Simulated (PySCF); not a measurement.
## Electronic structure of C3H6O3Si in real space

```yaml
atoms:
  - { symbol: C, position_ang: [2.1836, -0.3124, 0.1504] }
  - { symbol: Si, position_ang: [0.4831, -0.3273, -0.6601] }
  - { symbol: O, position_ang: [-0.6595, -1.0805, 0.2444] }
  - { symbol: C, position_ang: [-1.7306, -0.2407, 0.5564] }
  - { symbol: C, position_ang: [-1.4172, 1.1612, 0.0373] }
  - { symbol: O, position_ang: [-2.1189, 2.1182, 0.1684] }
  - { symbol: O, position_ang: [-0.2490, 1.1735, -0.5890] }
  - { symbol: H, position_ang: [2.1569, 0.0686, 1.1686] }
  - { symbol: H, position_ang: [2.8710, 0.3026, -0.4197] }
  - { symbol: H, position_ang: [2.5920, -1.3163, 0.1804] }
  - { symbol: H, position_ang: [0.4133, -0.7340, -2.0566] }
  - { symbol: H, position_ang: [-2.6487, -0.6025, 0.0833] }
  - { symbol: H, position_ang: [-1.8804, -0.2099, 1.6393] }
```

Geometry: GFN2-xTB.

Method: PBE0/pcSseg-1, SCF density, gas phase, non-relativistic in PySCF 2.14.0.

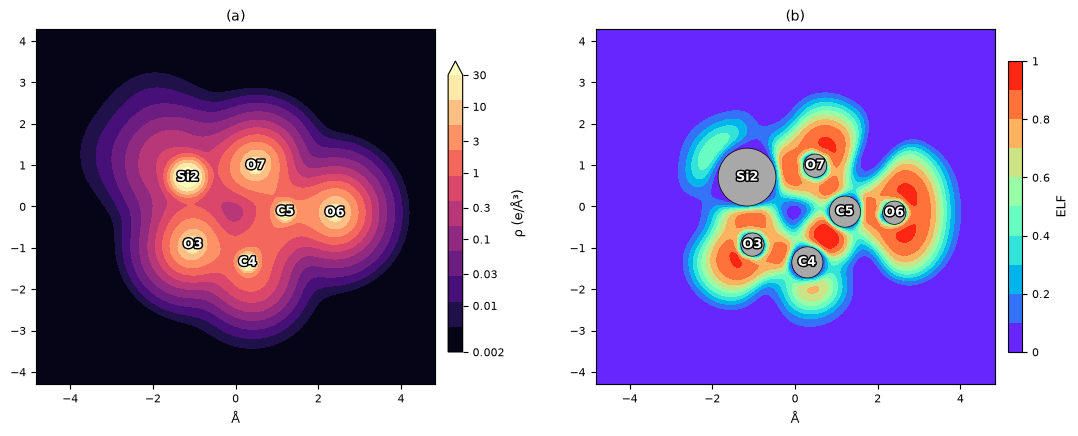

Figure 1. (a) total electron density; (b) electron localisation function on the plane of atoms C4, C5 and O6. Grey discs cover the atomic cores in the ELF map.

Read the bonding off the picture.

Answer.
- The section cuts through Si, O and C sites.
- C–O (1.19 Å): ρ is about 3.4 e/Å³ halfway; the ELF peaks at about 0.85 between the atoms (a multiple bond).
- C–C (1.53 Å): ρ is about 1.7 e/Å³ halfway; the ELF peaks at about 0.95 between the atoms (localised, covalent bonding).
- Si–O (1.64 Å): the density is about 1.2 e/Å³ at the midpoint; the ELF peaks at about 0.85 between the atoms (a shared but strongly polarised pair).
- C–O (1.33 Å): ρ at the midpoint is about 2.5 e/Å³; the ELF peaks at about 0.85 between the atoms: a polar covalent bond.
- The ELF also peaks beside O3, O6 and O7, away from the bonds: lone-pair regions.

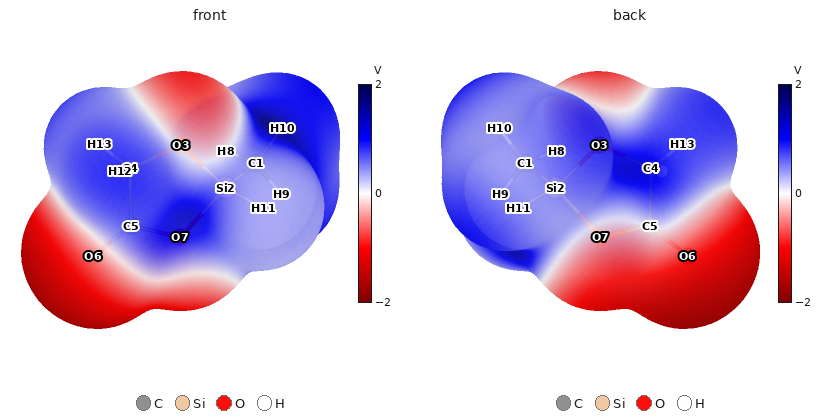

Figure 2. The electrostatic potential painted on the density surface at 0.001 e/bohr³, seen from the front and from behind; the colour scale runs from red (negative) to blue (positive).

Which sites attract a positive test charge, and which a negative one?

Answer. A positive charge is drawn to the negative regions and a negative charge to the positive ones. The most negative region (about −1.7 V, or −39 kcal/mol for a unit charge) lies over O6, the most positive (about +1.6 V, or +37 kcal/mol for a unit charge) over Si2. O6 is a likely acceptor of a hydrogen bond.

What dipole moment does the calculation give?

Answer. Its dipole moment is 3.69 D.

The PBE0/pcSseg-1 NMR shielding run behind this (13 atoms in its input) took 44 s of wall time on one thread of Arm Neoverse N1, with a peak memory of 0.72 GiB. The host was shared with other jobs, which can slow a run.
